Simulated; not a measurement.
RbRhI₄

Input

```
crystal:
  lattice:
    - [2.6467972844, 1.5281291246, 8.9694759173]
    - [-2.6467972844, 1.5281291246, 8.9694759173]
    - [0.0, -3.0562582493, 8.9694759173]
  atoms:
    - { symbol: Rb, position: [0.0, 0.0, 0.0] }
    - { symbol: Rh, position: [0.5, 0.5, 0.5] }
    - { symbol: I, position: [0.5976988358, 0.5976988358, 0.5976988358] }
    - { symbol: I, position: [0.8335063726, 0.8335063726, 0.8335063726] }
    - { symbol: I, position: [0.1664936274, 0.1664936274, 0.1664936274] }
    - { symbol: I, position: [0.4023011642, 0.4023011642, 0.4023011642] }
kpoints:
  mp_grid: { grid: [6, 6, 6] }
hamiltonian:
  xc: r2scan
  dispersion: rvv10
scf:
  occupations: { method: fermi_dirac, width: 0.03 }
relax:
  f_tol: 0.01
  cell: {}
  max_steps: 120
output:
  write_density: true
  write_potential: true
  elf: true
  volumetric_format: npy
```

Command:

```sh
dft run input.yaml --threads 2 --pin off --max-ram 2211MiB --backend cpu --events-out ev --progress --plain --runs-dir out
```

Below, planes, directions and counts refer to the conventional cell (a = 5.39 Å, b = 5.39 Å, c = 26.44 Å, α = 90.00°, β = 90.00°, γ = 120.00°).

The fields are those of the run's last geometry, not of the input's.

Space group R-3m; a cell that goes back to a database of computed crystals (as listed there, or changed since), not necessarily the ambient phase; started from the BaSrI4-166 prototype, which need not be the ambient phase; computed without spin polarisation.

Method: DFT, r2SCAN+rVV10, plane waves, PAW.

Question: What can the converged valence pseudo-density and electron localisation function tell about the bonding?

Answer: Rh–I (2.65 Å): the density is about 0.47 e/Å³ at the midpoint; the ELF is about 0.50 at the midpoint.

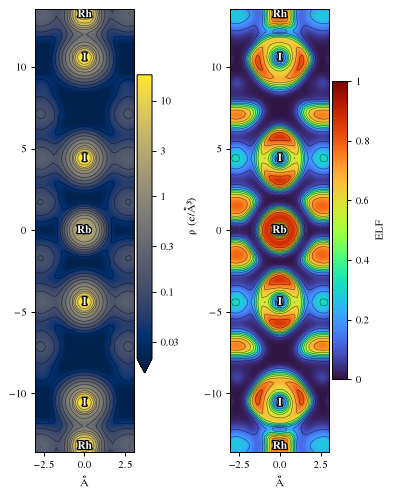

Computed valence pseudo-density and electron localisation function on the (100) plane of the conventional cell, in this order. 

Core electrons are frozen (PAW), and the valence fields are smoothed inside the atomic spheres.

Time and hardware: the r2SCAN+rVV10 relaxation behind this (6 atoms in its input) took 3 min of wall time on 2 threads of Arm Neoverse V2, with a peak memory of 1.5 GiB. The host was shared, and the program was a development build.
